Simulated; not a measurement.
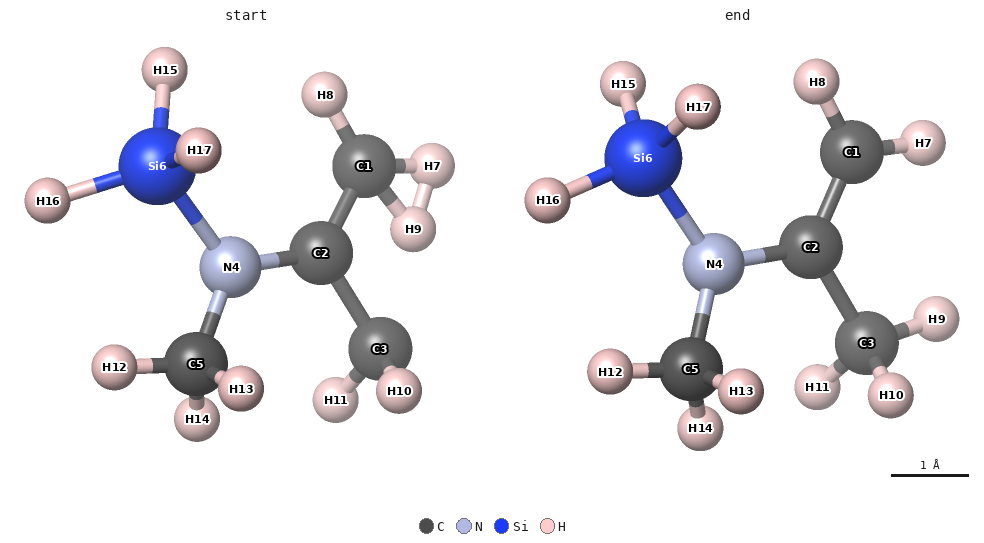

The structure of C4H11NSi before (left) and after (right) a relaxation, at one scale.

The picture is a ball-and-stick view, seen at a tilt.

The run was meant to prepare an end point of a later path (hydrogen shift) calculation, from a guessed geometry; whether the relaxed structure still is that end point isn't judged here.

Level of theory: RKS revPBE/STO-3G.

Input
```yaml
crystal:
  periodic: [false, false, false]
  atoms:
    - { symbol: C, position_ang: [-0.0717, -1.9724, 0.7442] }
    - { symbol: C, position_ang: [0.3636, -0.7955, 0.1952] }
    - { symbol: C, position_ang: [1.7633, -0.8471, -0.3308] }
    - { symbol: "N", position_ang: [-0.2647, 0.4408, 0.0785] }
    - { symbol: C, position_ang: [0.3167, 1.5923, -0.5584] }
    - { symbol: Si, position_ang: [-2.0319, 0.7239, 0.2922] }
    - { symbol: H, position_ang: [0.5064, -2.8285, 0.7949] }
    - { symbol: H, position_ang: [-1.0799, -1.9901, 1.1376] }
    - { symbol: H, position_ang: [0.96474, -2.1456, 0.45456] }
    - { symbol: H, position_ang: [1.8429, -0.5504, -1.3465] }
    - { symbol: H, position_ang: [2.4317, -0.1878, 0.2917] }
    - { symbol: H, position_ang: [-0.1803, 2.5618, -0.348] }
    - { symbol: H, position_ang: [0.3484, 1.4837, -1.6411] }
    - { symbol: H, position_ang: [1.2967, 1.7552, -0.1167] }
    - { symbol: H, position_ang: [-2.5792, -0.2049, 1.3439] }
    - { symbol: H, position_ang: [-2.2244, 2.1528, 0.7262] }
    - { symbol: H, position_ang: [-2.685, 0.5042, -1.0113] }
basis:
  gaussian: { orbitals: STO-3G }
hamiltonian:
  xc: revpbe
relax:
  f_tol: 0.02
  max_steps: 50
```

Command:
```bash
dft run input.yaml --threads 1 --pin off --max-ram 2048MiB --backend cpu --events-out ev --progress --plain --runs-dir out
```

> Describe what moved and what it gained.

H9 moves most after the best rigid fit: 1.26 Å. Largest moves by element: H 1.26 Å, C 0.42 Å, Si 0.17 Å, N 0.12 Å. Some distances before and after: C1–H9 1.090 → 2.602 Å, H7–H9 0.890 → 2.328 Å, C3–H9 1.715 → 1.107 Å, C1–H7 1.034 → 1.098 Å. New bonds form: C3–H9 (1.71 → 1.11 Å). Bonds break: C1–H9 (1.09 → 2.60 Å). Among the angles between lasting bonds that change: C5–N4–Si6 108.8° → 118.2°, C1–C2–N4 130.8° → 123.2°, N4–C5–H12 115.7° → 108.9°. Among other motions, groups turn about N4–Si6 by about 20°. After 14 accepted moves (16 points after the start) the energy has fallen by 956.3 kJ/mol. Largest force component: 14 eV/Å at the start, 0.015 eV/Å at the end. The line search rejected the trial steps at points 8, 14 of the run, counted from 0.

Limits of the set-up: STO-3G is a minimal basis, so the numbers are rough.

Timing: the revPBE/STO-3G relaxation behind this (17 atoms in its input) took 75 s on one thread of Arm Neoverse V1, with a peak memory of 0.13 GiB. The host was shared with other jobs. The program was a development build.
